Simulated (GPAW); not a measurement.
# Property calculation, with input and output: C2H2FSi (charge −1)

- system: C2H2FSi, charge −1
- method: BEEF-vdW/plane waves, RKS, scalar-relativistic datasets (GPAW 26.7.0)

The geometry comes from this level: GFN2-xTB.

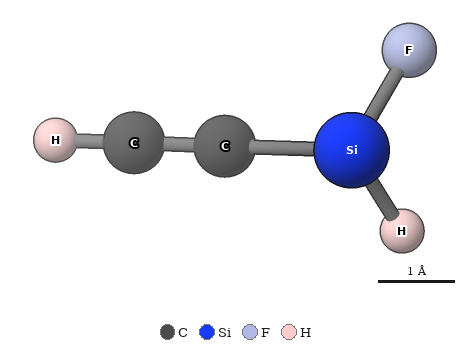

Fig. 1: The structure as given in the input (ball-and-stick view, seen at a tilt).

Input (molecule_sp.py):
```python
import numpy as np
from ase import Atoms
from ase.dft.bee import BEEFEnsemble
from ase.io import write
from ase.units import Bohr
from gpaw import GPAW, PW

# Structure
positions_bohr = np.array(
              [[  2.099996,  -0.842364,  -2.325157],
               [  0.619282,  -0.178693,  -0.713466],
               [ -0.617544,   1.060628,   2.353333],
               [ -2.639626,  -1.366763,   3.166709],
               [  3.238575,  -1.463120,  -3.856289],
               [ -2.700683,   2.790313,   1.374908]])
molecule = Atoms(['C', 'C', 'Si', 'F', 'H', 'H'], positions=positions_bohr * Bohr)
molecule.set_cell([13.0, 13.0, 13.0])
molecule.center()

# Calculator
calculator = GPAW(mode={'name': 'pw', 'ecut': 520},
                  xc='BEEF-vdW',
                  charge=-1,
                  maxiter=100,
                  txt='-')
molecule.calc = calculator

energy = molecule.get_potential_energy()
print(f'Energy = {energy:.5f} eV')
forces = molecule.get_forces()
print('Forces (eV/Ang)')
for symbol, f in zip(molecule.symbols, forces):
    print(f'{symbol:2} {f[0]:9.4f} {f[1]:9.4f} {f[2]:9.4f}')

ensemble = BEEFEnsemble(molecule).get_ensemble_energies(2000)
spread = ensemble.std()
print(f'Ensemble spread = {spread:.3f} eV')
write('density.cube', molecule, data=calculator.get_all_electron_density(gridrefinement=2) * Bohr**3)
```

Launch command:
```bash
python molecule_sp.py > molecule_sp.log
```

Log:
```
__  _  _
 | _ |_)|_||  |
 |__||  | ||/\| - 26.7.0

units:  Angstrom and eV
cores:  1
OpenMP: False

Versions:
  Python: 3.12.14
  ASE:    3.29.0
  Numpy:  2.5.5
  Scipy:  1.18.1
  Libxc:  7.0.0

        _gpaw.cpython-312-aarch64-linux-gnu.so

Input parameters:
  mode=PW(ecut=520),
  charge=-1,
  maxiter=100,
  xc=XC(name='BEEF-vdW')

Diagonalizing LCAO Hamiltonian
Converting LCAO to pw mode
         .-------------------------------.
        /|                               |
       / |                               |
      /  |                               |
     /   |                               |
    /    |                               |
   /     |                               |
  /      |                               |
 *       |                               |
 |       |                               |
 |       |       FH Si                   |
 |       |                               |
 |       |                               |
 |       |           C                   |
 |       |             C                 |
 |       |              H                |
 |       .-------------------------------.
 |      /                               /
 |     /                               /
 |    /                               /
 |   /                               /
 |  /                               /
 | /                               /
 |/                               /
 *-------------------------------*

Atoms  # Å, Bohr magnetons
|   | symbol |        x |        y |        z |    initial magnetic moments |
|---|--------|----------|----------|----------|-----------------------------|
| 0 |      C | 7.468950 | 5.703080 | 5.452035 | ( 0.0000,  0.0000,  0.0000) |
| 1 |      C | 6.685390 | 6.054280 | 6.304905 | ( 0.0000,  0.0000,  0.0000) |
| 2 |     Si | 6.030890 | 6.710100 | 7.927785 | ( 0.0000,  0.0000,  0.0000) |
| 3 |      F | 4.960850 | 5.425580 | 8.358205 | ( 0.0000,  0.0000,  0.0000) |
| 4 |      H | 8.071460 | 5.374590 | 4.641795 | ( 0.0000,  0.0000,  0.0000) |
| 5 |      H | 4.928540 | 7.625410 | 7.410025 | ( 0.0000,  0.0000,  0.0000) |

Unit cell  # Å
| periodic |         x |         y |         z |   lengths |    angles |
|----------|-----------|-----------|-----------|-----------|-----------|
|       no | 13.000000 |  0.000000 |  0.000000 | 13.000000 | 90.000000 |
|       no |  0.000000 | 13.000000 |  0.000000 | 13.000000 | 90.000000 |
|       no |  0.000000 |  0.000000 | 13.000000 | 13.000000 | 90.000000 |

Number of symmetries: 1
Symmetry operations  # r_c * U_cc + t_c -> r_c
|   | kind |            matrix            |
|---|------|------------------------------|
| 0 |  E   |  1, 0, 0,  0, 1, 0,  0, 0, 1 |

BZ-sampling:
  Number of BZ points: 1
  Number of IBZ points: 1

  Monkhorst-Pack size: [1, 1, 1]
  Monkhorst-Pack shift: [0, 0, 0]

K-points  # in reciprocal-cell coordinates
|   |                                coordinates |     weight |
|---|--------------------------------------------|------------|
| 0 | (  0.00000000,   0.00000000,   0.00000000) | 1.00000000 |

Plane wave coefficients: 29543
Cutoff: 520.0 eV

Spin-components: 1 (collinear spins)
Bands:           18
Projectors:      26
Spin-degeneracy: 2
Datatype:        float64

  Storage: CPU
  Wave functions: 8_508_384 bytes (8_508_384 per core)
  Projectors: 15_598_704 bytes (15_598_704 per core)

Parallelization:
  kpt:    1
  domain: 1
  band:   1

Density:
  Valence electrons: 21.0
  Components: 1
  Grid points: [70 70 70]
  Charge: -1.0  # |e|

Potential:
  Grid points: [70 70 70]

species:
  C:
    name:    Carbon
    Z:       6.0
    valence: 4
    core:    2
    charge:  0.0  # [|e|]
    file:    C.PBE.gz
    compensation charges:
      type: gauss
      rc: 0.20  # [Å]
      lmax: 2
    cutoffs:
      filter: 1.14  # [Å]
      core: 1.14  # [Å]
    projectors
    | kind |    occ | energy [eV] | rcut [Å] |
    |------|--------|-------------|----------|
    |   2s |  2.000 |     -13.751 |    0.635 |
    |   2p |  2.000 |      -5.284 |    0.635 |
    |    s |        |      13.461 |    0.635 |
    |    p |        |      21.927 |    0.635 |
    |    d |        |       0.000 |    0.635 |

    Using partial waves for C as LCAO basis

  Si:
    name:    Silicon
    Z:       14.0
    valence: 4
    core:    10
    charge:  0.0  # [|e|]
    file:    Si.PBE.gz
    compensation charges:
      type: gauss
      rc: 0.33  # [Å]
      lmax: 2
    cutoffs:
      filter: 1.86  # [Å]
      core: 2.06  # [Å]
    projectors
    | kind |    occ | energy [eV] | rcut [Å] |
    |------|--------|-------------|----------|
    |   3s |  2.000 |     -10.812 |    1.058 |
    |   3p |  2.000 |      -4.081 |    1.058 |
    |    s |        |      16.399 |    1.058 |
    |    p |        |      23.130 |    1.058 |
    |    d |        |       0.000 |    1.058 |

    Using partial waves for Si as LCAO basis

  F:
    name:    Fluorine
    Z:       9.0
    valence: 7
    core:    2
    charge:  0.0  # [|e|]
    file:    F.PBE.gz
    compensation charges:
      type: gauss
      rc: 0.20  # [Å]
      lmax: 2
    cutoffs:
      filter: 1.14  # [Å]
      core: 0.74  # [Å]
    projectors
    | kind |    occ | energy [eV] | rcut [Å] |
    |------|--------|-------------|----------|
    |   2s |  2.000 |     -29.898 |    0.635 |
    |   2p |  5.000 |     -11.110 |    0.635 |
    |    s |        |      -2.687 |    0.635 |
    |    p |        |      16.102 |    0.635 |
    |    d |        |       0.000 |    0.635 |

    Using partial waves for F as LCAO basis

  H:
    name:    Hydrogen
    Z:       1.0
    valence: 1
    core:    0
    charge:  0.0  # [|e|]
    file:    H.PBE.gz
    compensation charges:
      type: gauss
      rc: 0.15  # [Å]
      lmax: 2
    cutoffs:
      filter: 0.85  # [Å]
      core: 0.53  # [Å]
    projectors
    | kind |    occ | energy [eV] | rcut [Å] |
    |------|--------|-------------|----------|
    |   1s |  1.000 |      -6.494 |    0.476 |
    |    s |        |      20.717 |    0.476 |
    |    p |        |       0.000 |    0.476 |

    Using partial waves for H as LCAO basis

Reference energy: -12680.661591  # eV

eigensolver:
  PPCG
  Converge bands: occupied
  niter=2

density mixing:
  MSR1-Mixer
  Pratt-step length: 0.05
  Maximum mixing coefficient: 0.75
  Old densities: 10
  SVD Regularization: 0.005
  Good broyden scale: 1.0
  Trust region scale: 1.0
  Backstep threshold: 4.0
  History deletion threshold: 6.0
  Fourier metric: weight=20.0, sigma=0.015

occupation numbers:
  # Zero width

poisson solver:
  ecut: 4160.0  # eV
  # using Gaussian-shaped compensation charge: e^(-alpha r^2)
  alpha: 0.07630644925206446   # bohr^-2
xc functional:
  name: BEEF-vdW with 2 nearest neighbor stencil

Initialization done in: 11.345 s

convergence criteria:
- Maximum [total energy] change in last 3 cyles: 0.0005 eV / valence electron
- Maximum integral of absolute [dens]ity change: 0.0001 electrons / valence electron
- Maximum integral of absolute [eigenst]ate change: 4e-08 eV^2 / valence electron
maximum number of iterations: 100

SCF iterations
|iter     |     time |      energy | eigst |  dens |
|---------|----------|-------------|-------|-------|
|iter:   1| 00:00:12 |  -92.677427 | +0.32 |       |
|iter:   2| 00:00:21 |  -92.482827 | -1.40 | -0.79 |
|iter:   3| 00:00:29 |  -91.354370 | -0.83 | -0.82 |
|iter:   4| 00:00:38 |  -91.335771 | -1.06 | -1.35 |
|iter:   5| 00:00:47 |  -91.301406 | -1.76 | -1.54 |
|iter:   6| 00:00:56 |  -91.307387 | -3.18 | -1.89 |
|iter:   7| 00:01:05 |  -91.308214c| -4.17 | -2.37 |
|iter:   8| 00:01:13 |  -91.308361c| -5.18 | -2.84 |
|iter:   9| 00:01:23 |  -91.308368c| -6.15 | -3.52 |
|iter:  10| 00:01:32 |  -91.308369c| -7.33 | -4.14c|
|iter:  11| 00:01:41 |  -91.308369c| -7.43c| -4.65c|

Converged in 11 steps
SCF loop duration: 89.578 s (8.143 s/step)
Energy contributions relative to reference atoms: (reference = -12680.661591)

Energy contributions:
  Kinetic:          47.100345
  Coulomb:         -43.990406
  Zero:              0.241316
  External:          0.000000
  Xc:              -94.659624
  Entropy:           0.000000
  Spinorbit:         0.000000
  ----------------------------
  Free energy:     -91.308369
  Extrapolated:    -91.308369

dipole moment: (-6.004693, -6.355699, -7.752540)  # |e|*Ang

Fermi level: 1.237
Eigenvalues  # (at kpt = [0.000, 0.000, 0.000])
| band index |      eig [eV] | occ [0-2] |
|------------|---------------|-----------|
|          0 |       -23.176 |     2.000 |
|        ... |               |           |
|          3 |        -7.534 |     2.000 |
|          4 |        -5.152 |     2.000 |
|          5 |        -4.505 |     2.000 |
|          6 |        -4.047 |     2.000 |
|          7 |        -2.862 |     2.000 |
|          8 |        -2.348 |     2.000 |
|          9 |        -2.271 |     2.000 |
|         10 |         0.580 |     2.000 |
|         11 |         1.894 |     0.000 |
|         12 |         2.652 |     0.000 |
|         13 |         2.726 |     0.000 |
|         14 |         2.776 |     0.000 |
|         15 |         2.791 |     0.000 |
|         16 |         2.833 |     0.000 |
|         17 |         2.900 |     0.000 |

Gap: 1.313 eV
Transition (v -> c):
  (s=0, k=0, n=10, [0.00, 0.00, 0.00]) -> (s=0, k=0, n=11, [0.00, 0.00, 0.00])
No difference between direct/indirect transitions
vacuum-level: 2.023  # V
Energy = -91.30837 eV

Forces  # eV/Ang
|        x |        y |        z |
|----------|----------|----------|
|  0.88449 | -0.56339 | -1.33982 |  # C    0
| -0.70618 |  0.50583 |  0.82880 |  # C    1
| -0.13997 |  0.00679 |  0.75987 |  # Si   2
| -0.00709 | -0.18268 |  0.13691 |  # F    3
|  0.06880 | -0.01253 | -0.03021 |  # H    4
| -0.09403 |  0.23911 | -0.30954 |  # H    5

Force computation time: 1.051  # s
Forces (eV/Ang)
C     0.8845   -0.5634   -1.3398
C    -0.7062    0.5058    0.8288
Si   -0.1400    0.0068    0.7599
F    -0.0071   -0.1827    0.1369
H     0.0688   -0.0125   -0.0302
H    -0.0940    0.2391   -0.3095
beefvdw ensemble started
beefvdw ensemble finished
Ensemble spread = 76.781 eV
```

Summary:

| quantity | value |
| --- | --- |
| outcome | converged |
| energy relative to the program's reference atoms | −91.3084 eV |
| largest force | 1.701 eV/Å |
| hardware | 1 thread of Arm Neoverse V1, 24 GiB of memory available, shared host |
| wall time | 2.2 min |
| peak memory | 2.2 GiB |
